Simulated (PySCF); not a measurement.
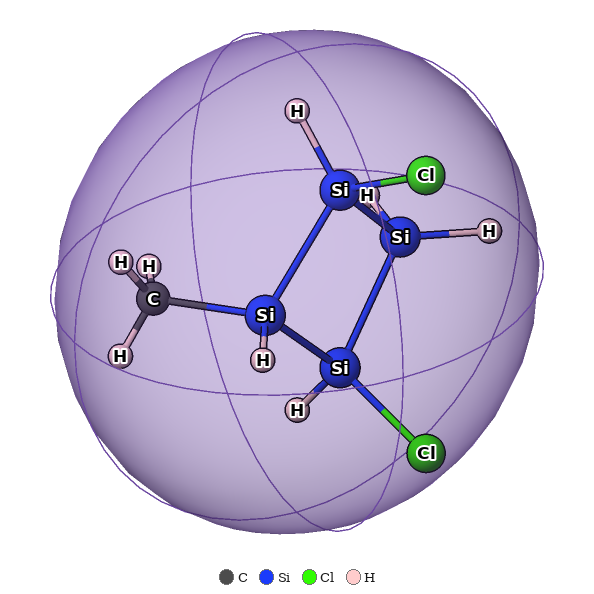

The ellipsoid shows the static dipole polarisability: its half-axes are proportional to the principal values. The geometry was computed by an optimisation with GFN2-xTB. No frequency run is at hand to confirm it as a minimum. Computed with CAM-B3LYP/def2-SVPD (PySCF 2.14.0).

Give the principal values, the mean and the anisotropy.

Principal values 136.3, 157.5, 164.4 bohr³; mean 152.7 bohr³ (22.63 Å³); anisotropy 25.3 bohr³, so the longest axis is 1.21 times the shortest.

The geometry is semi-empirical. Around Si such bond lengths and angles can be off by a tenth of an ångström or more and by several degrees, and values that hang on the shape move with them.

Run time: the TDDFT CAM-B3LYP/def2-SVPD run behind this (15 atoms in its input) took 95 s (wall time) on one thread of Arm Neoverse N1, with a peak memory of 1.2 GiB. The host was shared with other jobs, which can slow a run.
